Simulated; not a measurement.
BPH₆O₂: several calculations on one system

### Relaxation

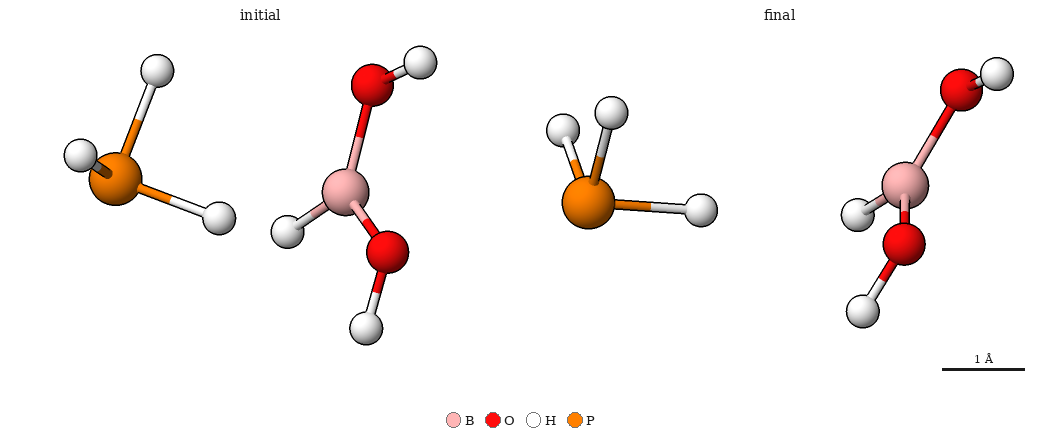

The structure of BPH₆O₂ before (left) and after (right) a relaxation, at one scale.

A ball-and-stick model, seen at a tilt.

The run was meant to prepare an end point of a later path (reaction) calculation, from a guessed geometry; whether the relaxed structure still is that end point isn't judged here.

The calculation used an electronic-structure code, RKS PBE/def2-SVP.

The input:
```yaml
crystal:
  periodic: [false, false, false]
  atoms:
    - { symbol: B, position_ang: [-0.154415, -0.290349, -0.023429] }
    - { symbol: O, position_ang: [-0.029681, -0.802693, 1.264595] }
    - { symbol: H, position_ang: [-0.865203, -0.745807, 1.759378] }
    - { symbol: O, position_ang: [0.914456, -0.353231, -0.860657] }
    - { symbol: H, position_ang: [1.681187, -0.771544, -0.422654] }
    - { symbol: H, position_ang: [-1.18845, 0.188865, -0.449268] }
    - { symbol: P, position_ang: [0.015203, 2.654055, 0.996491] }
    - { symbol: H, position_ang: [0.88124, 3.305081, 1.942208] }
    - { symbol: H, position_ang: [1.091719, 2.404477, 0.078338] }
    - { symbol: H, position_ang: [0.177844, 1.377646, 1.6141] }
basis:
  gaussian: { orbitals: def2-SVP }
hamiltonian:
  xc: pbe
relax:
  f_tol: 0.03
  max_steps: 50
```

Launched with:
```bash
dft run input.yaml --threads 2 --pin off --max-ram 3072MiB --backend cpu --events-out ev --progress --plain --runs-dir out
```

Q: Describe what moved and what it gained.

A: After 29 accepted moves (32 points after the start) the energy has fallen by 0.172 eV. The largest force component goes from 0.52 to 0.015 eV/Å. The line search rejected the trial steps at points 2, 7, 11 of the run, counted from 0. The forces were under the threshold at step 6 (counted from 0), but the run went on from there. H9 moves most after the best rigid fit: 1.58 Å. Largest moves by element: H 1.58 Å, P 1.05 Å, O 0.87 Å, B 0.55 Å. Among the contacts that change: B1–O2 1.392 → 1.375 Å, P7–H10 1.427 → 1.442 Å. Cost: 40 s on 2 threads of Arm Neoverse V2, on a shared host, peak memory 0.12 GiB.

Limits of the set-up: the start holds two separate molecules, 2.2 Å apart at their closest, whose relative position is a soft coordinate and is computed without a dispersion correction.

### Relaxation

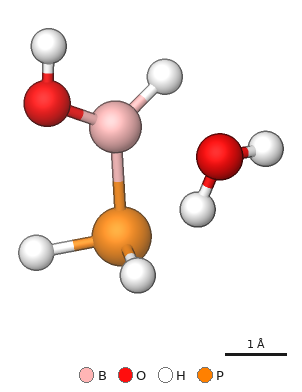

This is the input geometry for a relaxation of BPH₆O₂. Style: ball-and-stick. Shown at a tilt.

The run was meant to prepare an end point of a later path (reaction) calculation, from a guessed geometry; whether the relaxed structure still is that end point isn't judged here.

Theory: RKS PBE/def2-SVP.

Input file:
```yaml
crystal:
  periodic: [false, false, false]
  atoms:
    - { symbol: B, position_ang: [0.115844, 0.514241, -0.249535] }
    - { symbol: O, position_ang: [-0.084686, -0.335519, 2.20603] }
    - { symbol: H, position_ang: [-1.061123, -0.300066, 2.178695] }
    - { symbol: O, position_ang: [1.340889, 0.082586, -0.659359] }
    - { symbol: H, position_ang: [1.320596, -0.844073, -0.962245] }
    - { symbol: H, position_ang: [-0.879046, -0.163898, -0.449134] }
    - { symbol: P, position_ang: [-0.08686, 2.360363, 0.28936] }
    - { symbol: H, position_ang: [0.536981, 2.230106, 1.588142] }
    - { symbol: H, position_ang: [1.1601, 2.798733, -0.284911] }
    - { symbol: H, position_ang: [0.161206, 0.624027, 2.242055] }
basis:
  gaussian: { orbitals: def2-SVP }
hamiltonian:
  xc: pbe
relax:
  f_tol: 0.03
  max_steps: 50
output:
  orbitals: {}
```

Command:
```bash
dft run input.yaml --threads 2 --pin off --max-ram 3072MiB --backend cpu --events-out ev --progress --plain --runs-dir out
```

> Predict the outcome.

Over 33 accepted moves (39 points after the start) the energy falls by 6.60 kcal/mol. The largest force component goes from 0.77 to 0.022 eV/Å. The line search rejected the trial steps at points 2, 11, 22, 27, 30, 37 of the run, counted from 0. The forces were under the threshold at step 20 (counted from 0), but the run went on from there. H8 moves most after the best rigid fit: 1.61 Å. Largest moves by element: H 1.61 Å, O 0.50 Å, P 0.37 Å, B 0.19 Å. Among the contacts that change: B1–O2 2.606 → 1.937 Å, B1–P7 1.934 → 1.976 Å, B1–O4 1.362 → 1.402 Å, O2–H10 0.991 → 0.981 Å. Among the angles between lasting bonds that change: O4–B1–P7 118.7° → 114.1°, B1–P7–H9 95.1° → 99.0°, H6–B1–P7 119.4° → 115.7°. Among other motions, groups turn about B1–P7 by about 65°. The run took 58 s on 2 threads of Arm Neoverse V2, with other jobs on the host, peak memory 0.12 GiB.

History of the run:

| step | E − E(0), kcal/mol | largest force component, eV/Å | note |
| --- | --- | --- | --- |
| 0 | 0.00 | 0.7738 |  |
| 1 | -0.30 | 1.6777 |  |
| 2 | 1.47 | 1.1371 | rejected |
| 3 | -1.75 | 0.3506 |  |
| 4 | -2.24 | 0.1357 |  |
| 5 | -2.78 | 0.3307 |  |
| 6 | -3.02 | 0.5954 |  |
| 7 | -3.56 | 0.6644 |  |
| 8 | -4.81 | 0.2325 |  |
| 9 | -5.33 | 0.2089 |  |
| 10 | -5.54 | 0.5855 |  |
| 12 | -5.86 | 0.1408 |  |
| 13 | -5.94 | 0.1138 |  |
| 15 | -5.99 | 0.0637 |  |
| 16 | -6.00 | 0.0352 |  |
| 18 | -6.01 | 0.1589 |  |
| 19 | -6.02 | 0.0764 |  |
| 21 | -6.04 | 0.0360 |  |
| 22 | -5.81 | 0.6924 | rejected |
| 24 | -6.05 | 0.0861 |  |
| 25 | -6.06 | 0.1350 |  |
| 27 | -6.04 | 0.4225 | rejected |
| 28 | -6.12 | 0.0711 |  |
| 30 | -6.13 | 0.4654 | rejected |
| 31 | -6.23 | 0.0998 |  |
| 33 | -6.32 | 0.4182 |  |
| 34 | -6.40 | 0.2236 |  |
| 36 | -6.56 | 0.1095 |  |
| 37 | -6.56 | 0.1087 | rejected |
| 39 | -6.60 | 0.0219 |  |

The structure at the end:

```xyz
10

B     0.0508    0.4361   -0.0894
O    -0.1015   -0.1130    1.7615
H    -0.0788    0.7715    2.1853
O     1.2626   -0.1859   -0.4217
H     1.1054   -1.0459   -0.8488
H    -1.0046   -0.0155   -0.5131
P     0.1564    2.4067    0.0178
H    -0.9034    2.6149    0.9765
H     1.2105    2.5226    1.0011
H     0.8265   -0.4250    1.8299
```

The end point in the same view:

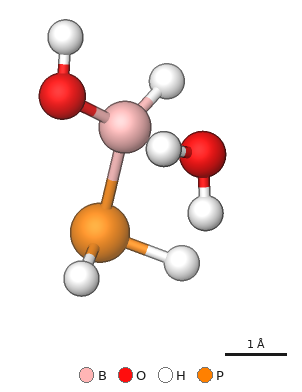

### Path

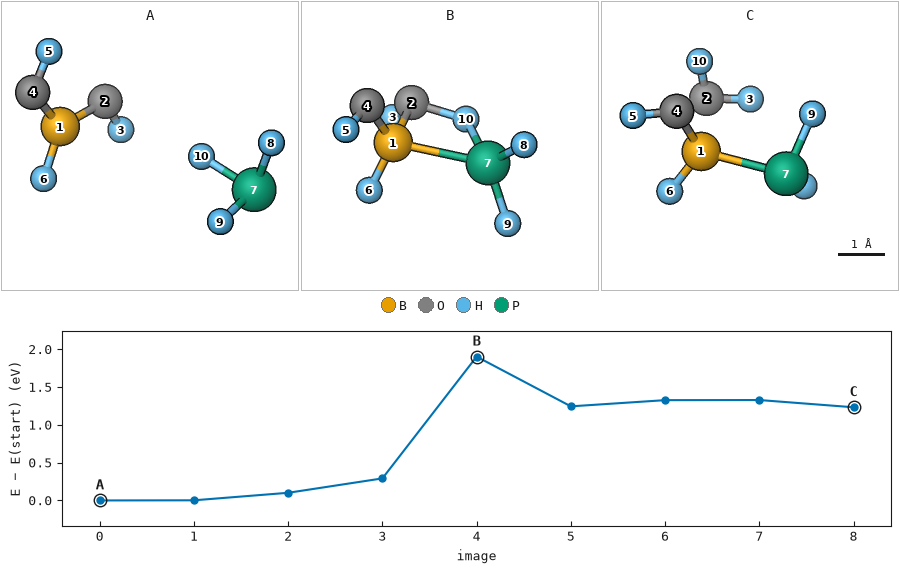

A search for the minimum-energy path of BPH$_{6}$O$_{2}$, made up at the start of BH₃O₂ and PH₃ by the nudged elastic band. Images are numbered from 0 (start) to 8 (end). Frames A to C are images 0, 4, 8. Style: ball-and-stick. Shown from a free direction.

The calculation used an electronic-structure code, RKS PBE/def2-SVP. Settings: 7 movable images; climbing image; force threshold 0.03 eV/Å; iteration limit 60; starting path through a guess of the saddle point.

### Read off the barrier and say what moves.

Forward barrier 1.90 eV, backward barrier 0.67 eV, with image 4 at the top; the reaction energy is +1.23 eV. The profile has 2 maxima (images 4, 7) with a dip at image 5 (+1.24 eV), so the process runs in steps. The path has more than one stage, and so few images may leave a stage unresolved. Breaking: B1–O2 (1.38 → 1.56 at the top → 1.94 Å), P7–H10 (1.44 → 1.69 at the top → 3.43 Å). Forming: B1–P7 (4.56 → 2.16 at the top → 1.98 Å), O2–H10 (2.65 → 1.27 at the top → 0.98 Å). The band converged in 32 iterations. The largest component of the band force went from 80 to 0.018 eV/Å. The climbing image converged on the top of the path. Its vibrational analysis gives one imaginary mode (1026i cm⁻¹), as a transition state must have.

Limits of the set-up: the start holds two separate molecules, 2.5 Å apart at their closest, whose relative position is a soft coordinate and is computed without a dispersion correction.

The run took 4.7 min on 2 threads of Arm Neoverse V2 (shared host), peak memory 0.11 GiB.
